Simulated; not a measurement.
## Electronic structure of H3NSi3 in real space

Input

```
crystal:
  periodic: [false, false, false]
  atoms:
    - {symbol: N, position_ang: [1.078580, -0.471193, -1.440219]}
    - {symbol: Si, position_ang: [0.676263, -0.472265, -3.026826]}
    - {symbol: Si, position_ang: [1.101539, 1.766973, -1.801395]}
    - {symbol: Si, position_ang: [1.888802, 0.314890, -0.120452]}
    - {symbol: H, position_ang: [-0.280333, 1.960345, -1.176295]}
    - {symbol: H, position_ang: [3.330543, -0.035445, -0.017369]}
    - {symbol: H, position_ang: [1.209202, 0.172000, 1.194975]}
basis:
  gaussian:
    orbitals: def2-TZVPD
hamiltonian:
  xc: pbe0
output: {forces: true, orbitals: {seedname: orbitals}}
```

Launched as:

```sh
dft run input.yaml --threads 2 --pin off --max-ram 4350MiB --events-out events.jsonl --progress --plain --runs-dir runs
```

Geometry: B3LYP-D3(BJ)/def2-SVP.

These are results of an electronic-structure code, isolated molecule in a Gaussian basis; Kohn-Sham density functional theory, functional PBE0, not measurements.

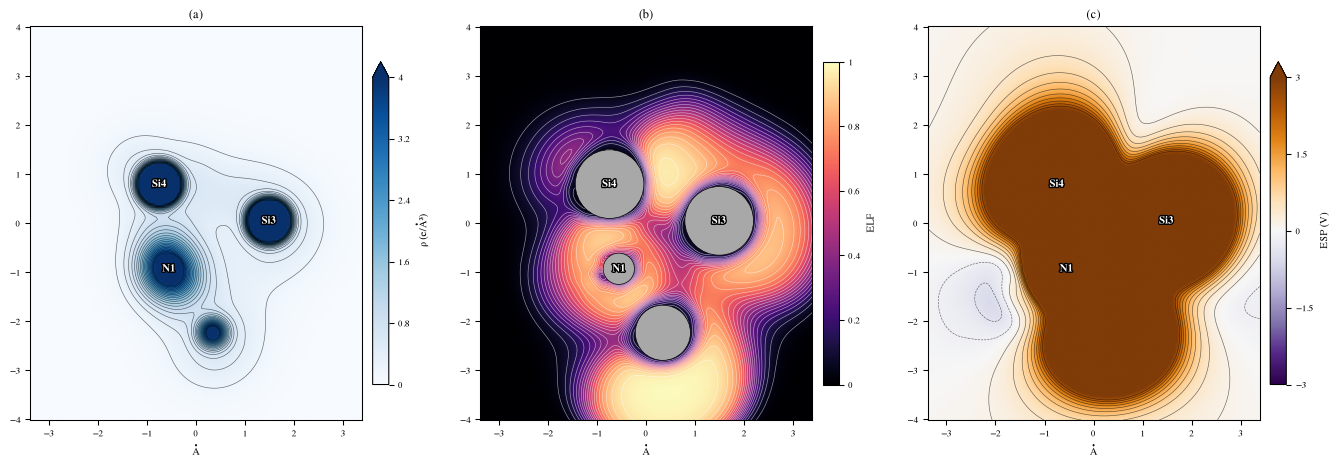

Figure 1. (a) electron density; (b) electron localisation function; (c) electrostatic potential on the plane of atoms N1, Si4 and Si3. Grey discs cover the atomic cores in the ELF map.

Interpret the plot.

- Atoms in the plane: N and Si.
- Si–Si (2.36 Å): ρ at the midpoint is about 0.52 e/Å³; the ELF peaks at about 0.85 between the atoms; a shared electron pair.
- Si–N (1.74 Å): the density is about 1 e/Å³ at the midpoint; the ELF peaks at about 0.90 between the atoms (a polar covalent bond).
- The ELF also peaks beside Si2, N1 and Si3, away from the bonds: lone-pair regions.
- In this plane, outside the dense part of the molecule, the potential is most negative (−0.6 V) near N1.

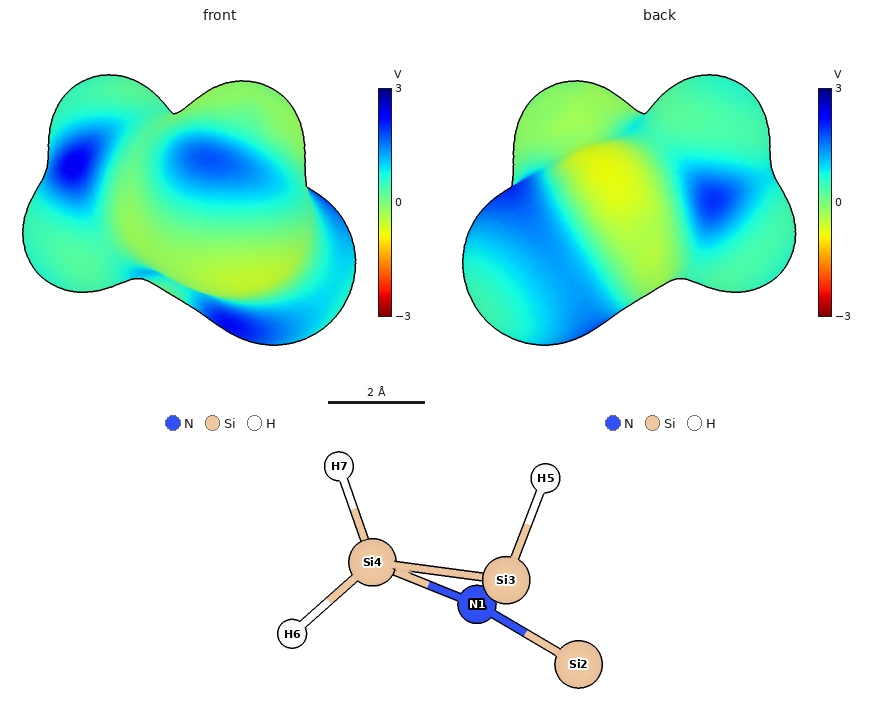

Figure 2. The electrostatic potential painted on the density surface at 0.004 e/bohr³, seen from the front and from behind; the colour scale runs from red (negative) to blue (positive). The bare structure is drawn below in the same view.

Where is the surface potential most negative and most positive?

The most negative region (about −0.8 V, or −18 kcal/mol for a unit charge) lies over N1, the most positive (about +2.3 V, or +53 kcal/mol for a unit charge) over Si4.

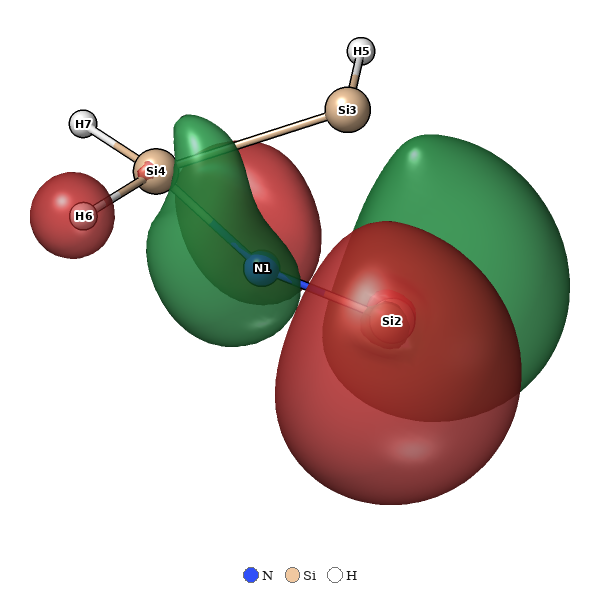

Figure 3. The LUMO at ±0.08 Å⁻³ᐟ² (green and red are the two phases), seen at a tilt.

Where does this orbital lie, and at what energy?

Its weight (Hirshfeld) is mainly on Si2 (about 75 %) and N1 (about 15 %). Its energy is −2.14 eV.

Time and hardware: the run behind this (7 atoms in its input) took 7.8 s (wall time) on 2 threads of Intel Xeon Platinum 8488C (Sapphire Rapids). The host was shared with other jobs. The program was a development build.
